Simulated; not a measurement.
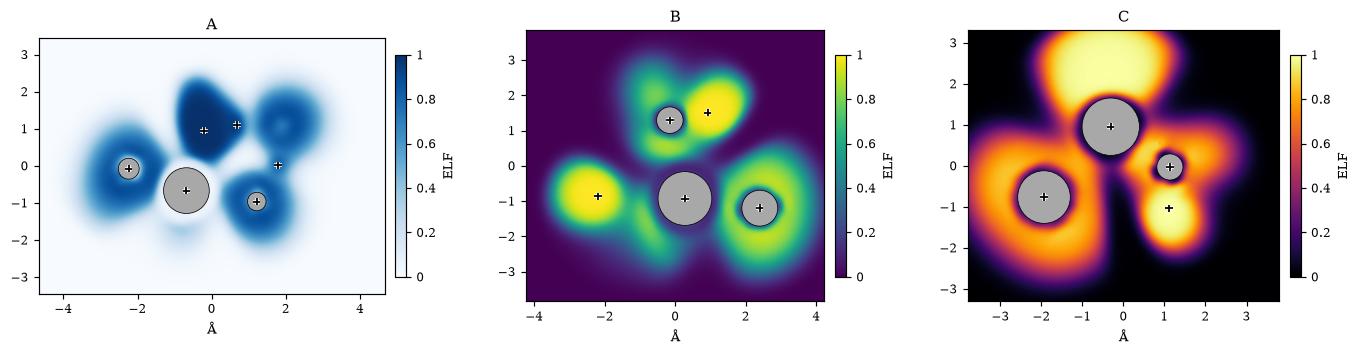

The electron localisation function of 3 systems, each on a plane through atoms (crosses mark nuclei in the plane; grey discs cover the cores).

Theory: RKS PBE0-D4/def2-TZVPP.

System 1: BrH$_{2}$NSi···NH$_{3}$, the plane of atoms Br2, Si1 and N5. The reactant side of a reaction path; geometry: PBE0-D4/def2-TZVP; a saddle point, not a minimum.

```xyz
9

Si    0.7571    0.3027   -0.8745
Br   -0.0712   -1.7688   -1.6579
H    -0.2706   -0.9386    1.1384
N     0.6459   -0.5173    1.0089
N    -0.7542    1.1490   -0.6690
H     0.7787    0.2080    1.7072
H     1.3482   -1.2395    1.1360
H    -0.7821    2.1022   -0.9968
H    -1.6519    0.7022   -0.7925
```

System 2: C$_{2}$H$_{6}$ClGa, the plane of atoms Ga1, C2 and H8. A transition-state structure; geometry: PBE0-D4/def2-TZVP.

```xyz
10

Ga   -0.5035    0.5131   -0.9823
C     0.9131    0.4899    0.7815
C    -0.8667   -1.2829   -0.5751
H    -0.0703   -0.4378    0.5032
Cl   -1.2761    2.4997   -1.1962
H     0.8971    0.0583    1.7881
H     1.8997    0.3063    0.3565
H     0.7619    1.5633    0.9272
H     0.0232   -1.8931   -0.7593
H    -1.7784   -1.8170   -0.8433
```

System 3: H$_{4}$OSi···F$_{2}$H···H, the plane of atoms H2, Si1 and O5. A transition-state structure; geometry: PBE0-D4/def2-TZVP.

```yaml
atoms:
  - { symbol: Si, position_ang: [0.7032, 0.3962, -0.0306] }
  - { symbol: H, position_ang: [-0.9709, 0.3448, -0.1644] }
  - { symbol: H, position_ang: [1.3355, -0.5921, -0.9270] }
  - { symbol: H, position_ang: [1.2652, 1.0194, 1.1742] }
  - { symbol: O, position_ang: [0.6046, 1.7721, -0.9606] }
  - { symbol: H, position_ang: [-0.6682, -1.5183, 0.9748] }
  - { symbol: F, position_ang: [0.4052, -1.1051, 1.1400] }
  - { symbol: H, position_ang: [-1.3665, -0.4463, 0.0968] }
  - { symbol: F, position_ang: [-1.7105, -1.5404, 0.5891] }
  - { symbol: H, position_ang: [0.4024, 1.6698, -1.8924] }
```

Q: Which map belongs to which system?

A: Panel A is system 3, H$_{4}$OSi···F$_{2}$H···H: the plane holds Si, H, O and F. H2···H8 (0.92 Å): the ELF is about 1 at the midpoint. Panel B is system 2, C$_{2}$H$_{6}$ClGa: the plane holds Ga, C, Cl and H. Ga–Cl (2.14 Å): the ELF peaks at about 0.85 in the valence shell of Cl, 0.9 Å from its nucleus, and is about 0.60 at the midpoint. Panel C is system 1, BrH$_{2}$NSi···NH$_{3}$: the plane holds Si, Br, N and H. Si–N (1.74 Å): the ELF peaks at about 0.90 between the atoms, as expected for a polar covalent bond.

Time and hardware: 3 timed runs behind this (PBE0-D4/def2-TZVPP; inputs of 9 to 10 atoms) took 1.9 to 3.4 s of wall time each, on 4 threads of Arm Neoverse V1 or Arm Neoverse V2. Launch command: `dft run in.yaml --threads 4 --pin off --events-out ev --progress --plain --max-ram 9574MiB`. The hosts were shared, and the program was a development build.
